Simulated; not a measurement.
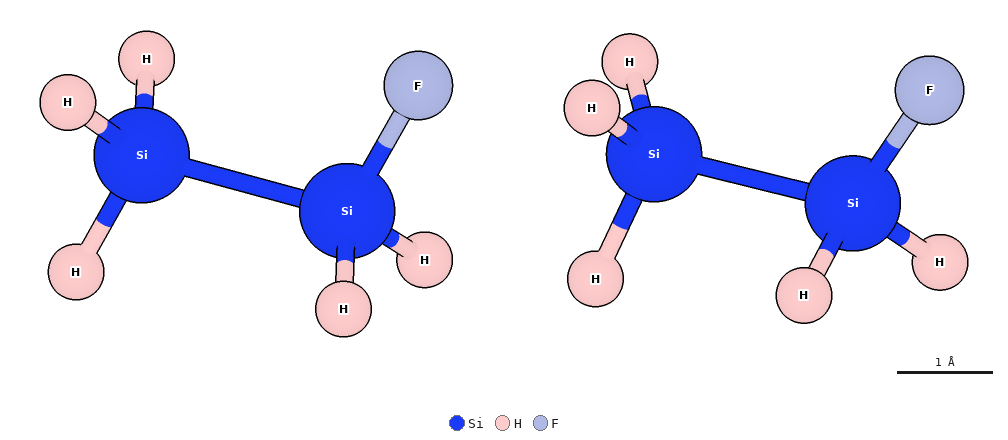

Two geometries of Si2H5F, drawn at one scale. One is the start of a relaxation, the other its converged end. Style: ball-and-stick. Shown at a tilt.

Computed with RKS PBE0/def2-SVP. Set-up: no spin polarisation; force threshold 0.03 eV/Å; at most 50 steps.

### Which of the two is the end point?

The left one is the relaxed one. The run was meant to prepare an end point of a later path (reaction) calculation, from a guessed geometry; whether the relaxed structure still is that end point isn't judged here. Over 4 geometry steps the energy falls by 0.238 eV. The largest force component goes from 1.4 to 0.025 eV/Å. The atom that moves furthest after the best rigid fit is an H atom (0.52 Å). Largest moves by element: H 0.52 Å, Si 0.12 Å, F 0.12 Å. Some distances before and after: Si–Si 2.242 → 2.344 Å, H–Si 1.466 → 1.493 Å. Among the angles between lasting bonds that change: Si–Si–H 90.4° → 111.2°, Si–Si–H 120.8° → 110.7°, Si–Si–H 119.3° → 111.5°. The run took 12 s on 1 thread of Arm Neoverse V2, with other jobs on the host, peak memory 0.14 GiB.
